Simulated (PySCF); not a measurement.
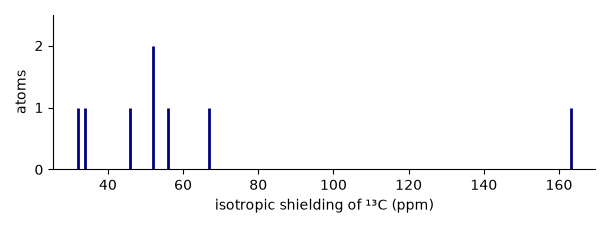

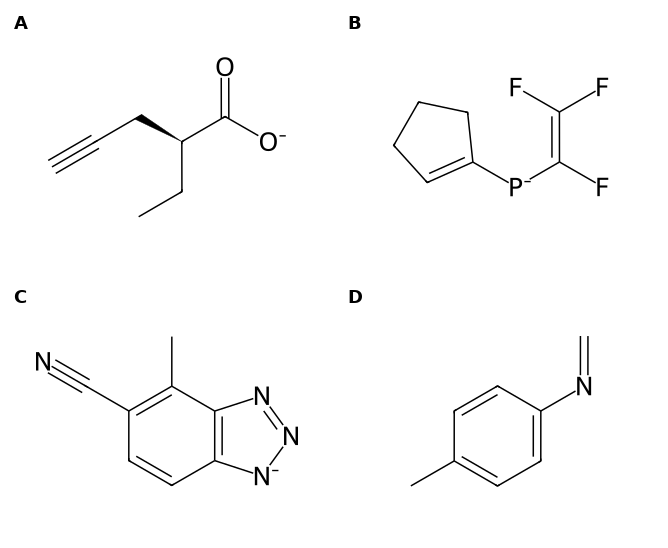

The sticks are computed shieldings of one of the molecules, for one fixed geometry (GFN2-xTB) with near-equal lines merged to their mean. Low shielding means a high chemical shift. Method: GIAO PBE0/pcSseg-1 NMR shielding, non-relativistic, gas phase (PySCF 2.14.0).

> Match the spectrum to a structure.

D, `C=Nc1ccc(C)cc1`. Its 8 C atoms give lines at 32.0, 34.0, 45.9, 52.1 (2 atoms), 56.0, 66.9, 163.1 ppm.

The geometry is semi-empirical. Around P such bond lengths and angles can be off by a tenth of an ångström or more and by several degrees, and values that hang on the shape move with them.

Run times: 4 timed runs behind this (PBE0/pcSseg-1 NMR shielding; inputs of 17 to 18 atoms) needed 82 s to 2.5 min of wall time each, on one thread (processor not recorded).
